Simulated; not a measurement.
# The potential step between two gates: 1T-BiTeI under 2H-LaI2, AB

Two oppositely charged gates put a neutral stack in a displacement field D. The voltage between them is D/ε₀ times an electrical distance, shorter than the real one because the stack screens.

Set-up. Plane waves with PAW datasets (the program's set soft_2), PBE-D3(BJ); isolated slab, charged sheets 6 Å from the outer atoms behind model barriers, atoms held. Voltages count from the uncharged case.

```
  run  D/ε₀ (V/nm)  step in an electron's potential, upper less lower gate (eV)
run 1        0.000                                                        0.000
run 2        0.543                                                        0.593
run 3        1.086                                                        1.183
run 4        2.171                                                        2.353
run 5        4.343                                                            ?
```

Q: Estimate the withheld value from the rows shown.

A least-squares line through the 4 rows shown has slope 1.0834 and intercept 0.0030; no row lies more than 0.003 eV off it. The size of the slope, 1.083 nm, is the electrical distance; the sheets are 2.327 nm apart, and screening reaches beyond the outer atoms. At 4.343 it gives 1.0834 × 4.343 + 0.0030 = 4.708 eV, beyond the rows fitted. Rounding and scatter of the rows alone allow about ±0.011 eV there.

The run itself gives 4.657 eV: a miss of −0.051 eV, or 1.1 % of the value. Screening changes with the field.

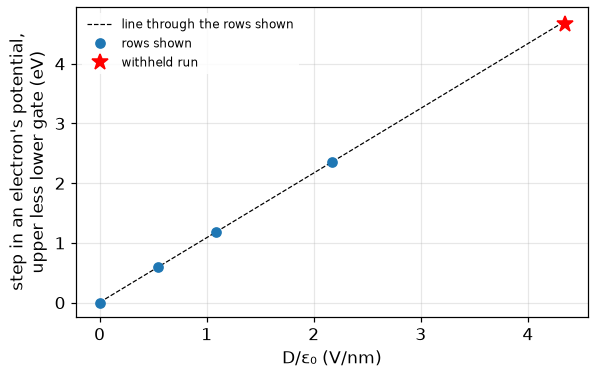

The fit and the withheld run.

Caveats: The gates are model sheets, not atoms. Spin-orbit coupling is left out, which changes the bands of elements this heavy.

Wall times in the study that this comes from, which may hold more runs than are used here (PBE-D3(BJ), spin-polarised, LaBiTeI3, 6 atoms, cutoff 420 eV), all on 4 threads of Arm Neoverse V1, shared host:

| run | k-mesh | runs | wall time |
| --- | --- | --- | --- |
| cell relaxation | 12×12×1 | 1 | 8.8 min |
| SCF, bands and DOS | 18×18×1 | 3 | 5 to 5.4 min each |
| SCF and bands | 18×18×1 | 2 | 4.9 min each |

[Logs are printed without paths, hosts, clocks, repeated set-up lines and the standing remarks that a program may print on its own settings, such as how far it seeks lower states.]
